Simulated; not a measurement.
C₃H₉AlSi: several calculations on one system

**1. Relaxation**

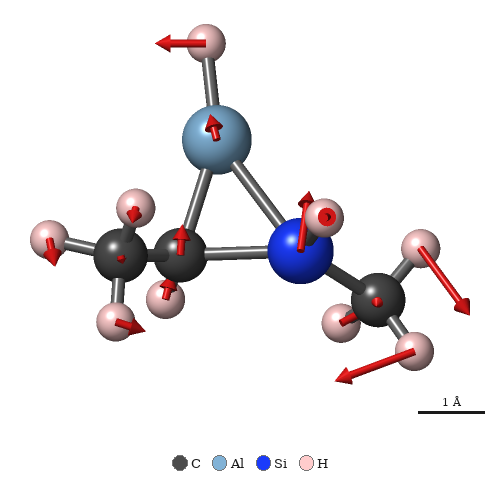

This is a relaxation of C3H9AlSi. The starting structure is drawn; red arrows show the displacements, 2 times their true length. The two geometries are superimposed by the best rigid fit.

The picture is a ball-and-stick view, seen at a tilt.

The run was meant to prepare an end point of a later path (torsion) calculation, from a guessed geometry; whether the relaxed structure still is that end point isn't judged here.

The calculation used RKS PBE0-D4/STO-3G.

Input
```yaml
crystal:
  periodic: [false, false, false]
  atoms:
    - { symbol: C, position_ang: [-2.0289, 0.387, 0.493] }
    - { symbol: C, position_ang: [-0.6947, 0.6218, -0.1222] }
    - { symbol: Al, position_ang: [0.6468, 1.2852, 1.1115] }
    - { symbol: Si, position_ang: [0.4992, -0.8517, 0.0741] }
    - { symbol: C, position_ang: [1.778, -1.0592, -1.214] }
    - { symbol: H, position_ang: [-2.5797, 1.4336, 0.5694] }
    - { symbol: H, position_ang: [-2.0026, -0.0353, 1.4917] }
    - { symbol: H, position_ang: [-2.6446, -0.1985, -0.1934] }
    - { symbol: H, position_ang: [-0.6809, 1.0866, -1.0962] }
    - { symbol: H, position_ang: [1.3873, 2.3793, 2.0731] }
    - { symbol: H, position_ang: [0.2313, -1.8537, 1.1684] }
    - { symbol: H, position_ang: [1.6827, -2.0207, -1.6929] }
    - { symbol: H, position_ang: [2.7157, -0.9827, -0.7106] }
    - { symbol: H, position_ang: [1.6774, -0.2209, -1.9232] }
basis:
  gaussian: { orbitals: STO-3G }
hamiltonian:
  xc: pbe0
  dispersion: d4
relax:
  f_tol: 0.015
  max_steps: 40
output:
  orbitals: {}
```

Command:
```bash
dft run input.yaml --threads 1 --pin off --max-ram 2048MiB --backend cpu --events-out ev --progress --plain --runs-dir out
```

Which element moves most?

Hydrogen: up to 0.74 Å, against 0.53 Å for silicon.

What happened in the run?

The atom that moves furthest after the best rigid fit is H13 (0.74 Å). By element the largest moves are H 0.74 Å, Si 0.53 Å, C 0.24 Å, Al 0.22 Å. Among the contacts that change: Al3–Si4 2.380 → 2.194 Å, Al3–H10 1.634 → 1.501 Å, C1–H6 1.185 → 1.102 Å, Si4–H11 1.508 → 1.450 Å. Bond angles that change, for instance: Al3–Si4–C5 111.5° → 129.9°, C5–Si4–H11 124.1° → 108.8°, Al3–Si4–H11 106.9° → 120.7°. After 13 accepted moves (16 points after the start) the energy has fallen by 41.3 kcal/mol. The largest force component goes from 4.4 to 0.0077 eV/Å. The line search rejected the trial steps at points 4, 7, 11 of the run, counted from 0.

Limits of the set-up: STO-3G is a minimal basis, so the numbers are rough.

**2. Relaxation**

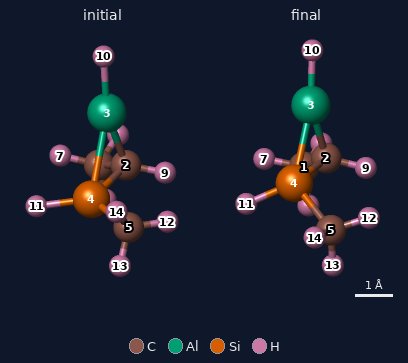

The structure of C$_{3}$H$_{9}$AlSi before (left) and after (right) a relaxation, at one scale.

Style: ball-and-stick. Shown from a free direction.

The run was meant to prepare an end point of a later path (torsion) calculation, from a guessed geometry; whether the relaxed structure still is that end point isn't judged here.

Computed with RKS PBE0-D4/STO-3G. (no spin polarisation; force threshold 0.015 eV/Å; at most 40 steps)

### Describe what moved and what it gained.

After 10 accepted moves (11 points after the start) the energy has fallen by 175.5 kJ/mol. Largest force component: 4.4 eV/Å at the start, 0.0075 eV/Å at the end. The line search rejected the trial step at point 8 of the run, counted from 0. An H atom moves most after the best rigid fit: 0.72 Å. By element the largest moves are H 0.72 Å, Si 0.52 Å, C 0.23 Å, Al 0.21 Å. Near-neighbour distances that change, for instance: Al–Si 2.380 → 2.194 Å, Al–H 1.634 → 1.501 Å, C–H 1.185 → 1.102 Å, H–Si 1.508 → 1.450 Å. Bond angles that change, for instance: Al–Si–C 111.5° → 129.6°, C–Si–H 124.1° → 108.7°, Al–Si–H 106.9° → 121.0°.

Limits of the set-up: STO-3G is a minimal basis, so the numbers are rough.

**3. Path**

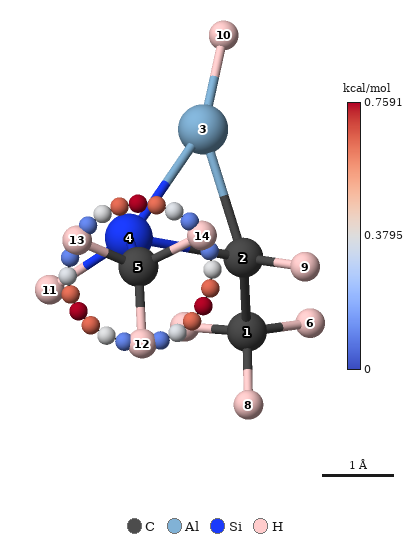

A search for the minimum-energy path of C3H9AlSi by the nudged elastic band. Images are numbered from 0 (start) to 8 (end). The start is drawn whole; smaller spheres mark the moving atoms (H) in the later images, joined by lines and coloured by the energy of the image relative to the start. A ball-and-stick model, seen from a free direction.

Method: RKS PBE0-D4/STO-3G. Set-up: 7 movable images; climbing image; force threshold 0.03 eV/Å; iteration limit 60; starting path by image-dependent pair potential.

**Describe the path and its energy.**

The motion is a rotation about the C–Si bond by about 120°. No bond forms or breaks between the ends. The two ends have the same energy, and the highest point, image 4, lies 0.76 kcal/mol above the start. The band is converged.

Limits of the set-up: STO-3G is a minimal basis, so the numbers are rough.

Wall time of the runs: PBE0-D4/STO-3G relaxation (2 runs, 14 atoms), 23 to 32 s each; PBE0-D4/STO-3G path search (14 atoms), 58 s; PBE0-D4/STO-3G vibrational analysis, 1.7 min. They ran on one thread of AMD EPYC 9R14 (Zen 4). Each time covers all that its run computed. The hosts were shared, so the times are rough. The program was a development build.
